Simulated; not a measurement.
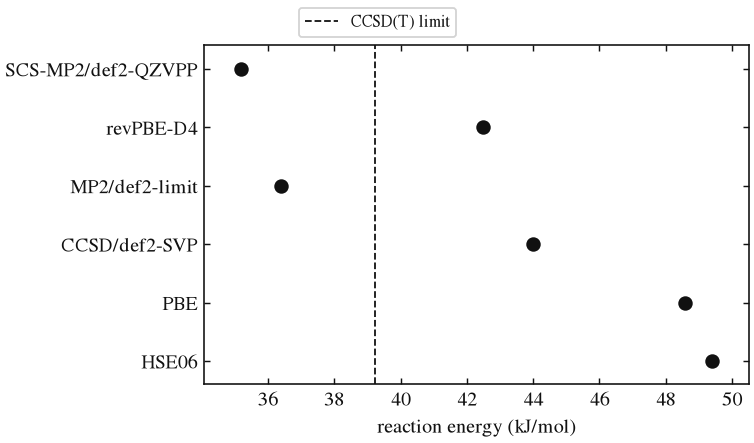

Electronic reaction energy of C₂H₅ClSi (CC[Si]Cl) [singlet] + HfHSeCl₃ ([Cl][Hf]([Cl])([Cl])[SeH]) → C₂H₅Cl₃HfSe (CC[Se][Hf]([Cl])([Cl])[Cl]) + SiHCl ([SiH]Cl) [singlet] (SMILES in brackets) at several levels (functionals in def2-TZVPP unless a basis is named), isolated molecules at PBE0-D4 triple-zeta geometries, minima by their frequencies, no zero-point or thermal terms. The line is frozen-core CCSD(T) at the basis limit (MP2 extrapolated from triple and quadruple zeta, plus CCSD(T) less MP2 in a smaller set). No dispersion term is added to PBE and HSE06. The distance of SCS-MP2/def2-QZVPP and CCSD/def2-SVP to the limit includes basis error. Core potentials past Kr. The limit lies 4.3 kJ/mol from CCSD(T)/def2-TZVPP, so the line itself is uncertain by a part of that.

Q: What do zero-point energy and temperature add?

A: Zero-point change 2.8 kJ/mol; at 298.15 K and 1 bar the CCSD(T) limit plus thermal terms gives an enthalpy of reaction of 41.6 and a free energy of 49.4 kJ/mol (harmonic PBE0-D4 modes, ideal gas).

Q: Give the values.

A:
```tsv
level	kJ/mol	less CCSD(T) limit
SCS-MP2/def2-QZVPP	35.2	−4.0
revPBE-D4	42.5	3.2
MP2/def2-limit	36.4	−2.8
CCSD/def2-SVP	44.0	4.8
PBE	48.6	9.4
HSE06	49.4	10.2
CCSD(T) limit	39.2	0.0
```

Caveats: no scalar relativity up to krypton; outer-core shells are correlated without core-valence functions, which makes the correlated values less sure; spin-orbit coupling is left out, and with Hf it can shift these values; one conformer of each flexible molecule.
